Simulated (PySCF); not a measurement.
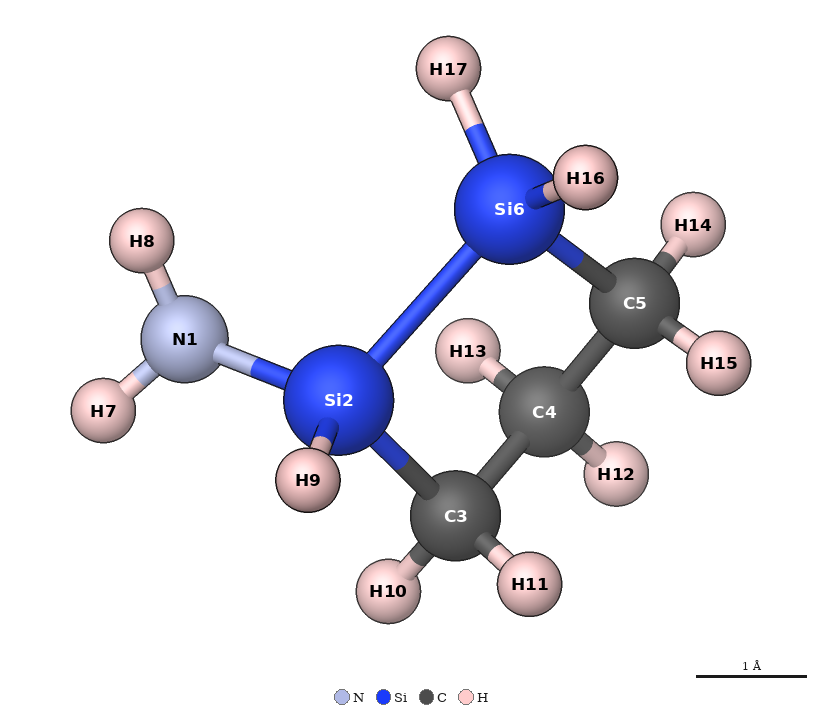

Numbered structure. The computed structure is the end point of a PBE0-D3(BJ)/def2-SVP optimisation. No frequency run is at hand to confirm it as a minimum.

Give these bond angles: N1–Si2–H9, Si2–N1–H7, Si2–C3–H10, C3–Si2–Si6, C3–Si2–H9, C3–C4–H12, C3–C4–H13, C4–C3–H11, C4–C5–H15, C5–C4–H13, C5–Si6–H17, Si6–C5–H15.

```csv
angle,degrees
N1–Si2–H9,115.1
Si2–N1–H7,119.8
Si2–C3–H10,111.6
C3–Si2–Si6,93.0
C3–Si2–H9,110.9
C3–C4–H12,110.8
C3–C4–H13,108.6
C4–C3–H11,110.3
C4–C5–H15,109.6
C5–C4–H13,109.3
C5–Si6–H17,112.0
Si6–C5–H15,107.2
```

The PBE0-D3(BJ)/def2-SVP geometry optimisation behind this (17 atoms in its input) took 69 s (wall time) on one thread (processor not recorded).
